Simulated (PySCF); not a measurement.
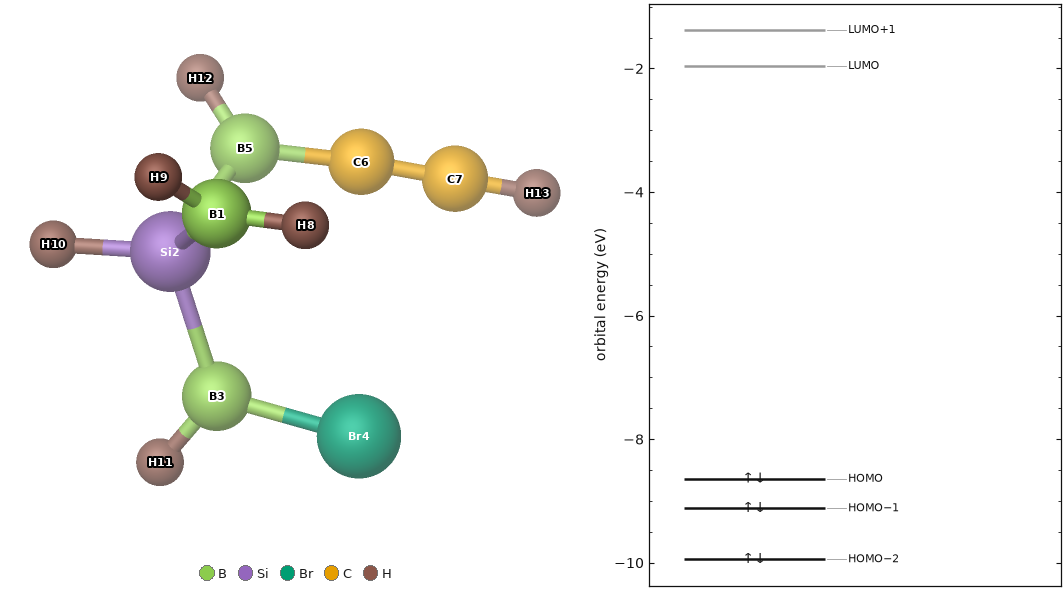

C₂H₆B₃BrSi, SMILES B[Si@H](BBr)BC#C. Kohn-Sham orbital energies near the frontier, CAM-B3LYP/def2-SVPD with PySCF, at a GFN2-xTB geometry (no frequency check), isolated molecule; empty levels in grey, levels within 0.03 eV side by side.

> Where do the frontier orbitals lie?

HOMO at −8.64 eV, LUMO at −1.96 eV, 6.68 eV apart.

> On which atoms do HOMO and LUMO mostly sit?

HOMO: Br4 31 %, Si2 14 %, C7 12 %. LUMO: B5 27 %, B1 17 %, Si2 14 % (Löwdin shares).

> List the levels with the atoms that carry most of them (a dash for levels above zero or within 0.03 eV of another, where shares mean little).

```csv
orbital,energy (eV),Löwdin shares
LUMO+1,−1.38,"B3 30 %, B1 18 %, Si2 14 %"
LUMO,−1.96,"B5 27 %, B1 17 %, Si2 14 %"
HOMO,−8.64,"Br4 31 %, Si2 14 %, C7 12 %"
HOMO−1,−9.12,"Si2 21 %, Br4 15 %, B1 13 %"
HOMO−2,−9.95,"Si2 20 %, B1 18 %, Br4 15 %"
```

Note: the tight-binding geometry is rougher than a DFT one and adds to the error; spin-orbit coupling is left out, and with Br it can shift these levels and split any degenerate set; one conformer of a flexible molecule.

Timing: the TDDFT CAM-B3LYP/def2-SVPD run behind this (13 atoms in its input) needed 58 s on one thread of Arm Neoverse V1, with a peak memory of 1 GiB. The host was shared with other jobs, which can slow a run.
